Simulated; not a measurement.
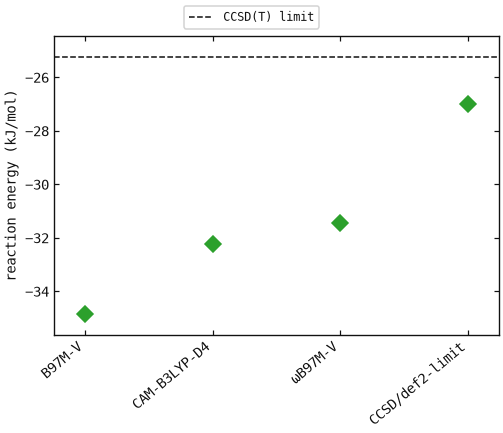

Electronic reaction energy of SiH₂Se₂Cl₂ (Cl[Si](Cl)([SeH])[SeH]) + HCl (Cl) → SiHSeCl₃ (Cl[Si](Cl)(Cl)[SeH]) + H₂Se ([SeH2]) (SMILES in brackets) at several levels (functionals in def2-TZVPP unless a basis is named), isolated molecules at PBE0-D4 triple-zeta geometries, minima by their frequencies, no zero-point or thermal terms. The line is frozen-core CCSD(T) at the basis limit (MP2 extrapolated from triple and quadruple zeta, plus CCSD(T) less MP2 in a smaller set).

What range do the values span, the line included?

From −34.9 kJ/mol (B97M-V) to −25.2 kJ/mol (CCSD(T) limit).

Which level comes closest to the line (CCSD(T) limit), and which misses most?

Closest CCSD/def2-limit (−27.0 kJ/mol), against −25.2 kJ/mol; farthest B97M-V (−34.9 kJ/mol).

Note: no scalar relativity up to krypton; outer-core shells are correlated without core-valence functions, which makes the correlated values less sure.
